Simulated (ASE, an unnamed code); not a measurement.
# Wall time against threads for twisted 2H-WTe2 alternating trilayer, 46.83° (171 atoms)

The cell holds 171 atoms: 57 W and 114 Te. Its edges and angles: a = 15.343 Å, b = 15.343 Å, c = 32.000 Å, α = 90.0°, β = 90.0°, γ = 120.0°. It derives from Te2W (2H-WTe2). 2H-WTe2 (a = 3.52 Å) under 2H-WTe2 (a = 3.52 Å), alternating trilayer, commensurate cell of 19 unit cells a layer, twist 46.83 deg; facing planes 3.66, 3.48 Å apart; 14 Å of vacuum; layers as built, displaced by a Gaussian of 0.01 Å. Regions: layer 1, 57 atoms (19 W and 38 Te); layer 2, 57 atoms (19 W and 38 Te); layer 3, 57 atoms (19 W and 38 Te). Vacuum lies along c.

Calculated with the unnamed code: Kohn-Sham DFT, PBE+D3(BJ), PAW (set soft_2), localised support functions (medium); Γ point, gaussian smearing of 0.025 eV. The same input ran on Arm Neoverse N1, host not shared.

| threads | wall time (s) |
| --- | --- |
| 8 | 787.0 |
| 16 | ? |
| 32 | 259.4 |
| 56 | 189.4 |

**Question.** Fit Amdahl's law to the rows given and interpolate to the withheld row.

**Working.**

Amdahl's form t = a + b/n is a line in u = 1/n, with a the part that threads don't shorten.

```
  u = 1/n  v = t (s)
    0.125     786.96
  0.03125     259.43
0.0178571      189.4
```

With n = 3: mean u = 0.0580357, mean v = 411.930, Σ(u − ū)² = 0.0068160, Σ(u − ū)(v − v̄) = 38.139. Slope b = 38.139 / 0.0068160 = 5595.6; intercept a = v̄ − b ū = 87.188.

At n = 16, t = a + b/n.

Prediction at 16: 436.9 s. The run gave 431.2 s, so the fit is high by 5.7 s (1.3 % of the value).

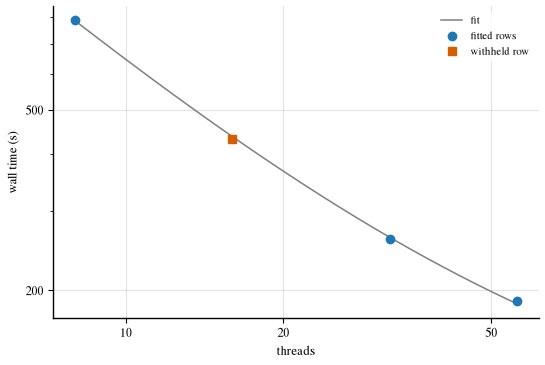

The fit, the rows that it rests on and the withheld row.

The fit puts 1.5 % of a one-thread run in the serial part. Among the rows given, the largest relative miss of the fit is at 56, by 2.3 s (1.2 %).

Limits: One timing a row.

[Logs are printed without paths, hosts, clocks, repeated set-up lines and the standing remarks that a program may print on its own settings, such as how far it seeks lower states.]

[Hosts, paths, dates, database ids (printed as entryN), source tags and the programs' standing remarks are cut or masked in the printed files.]
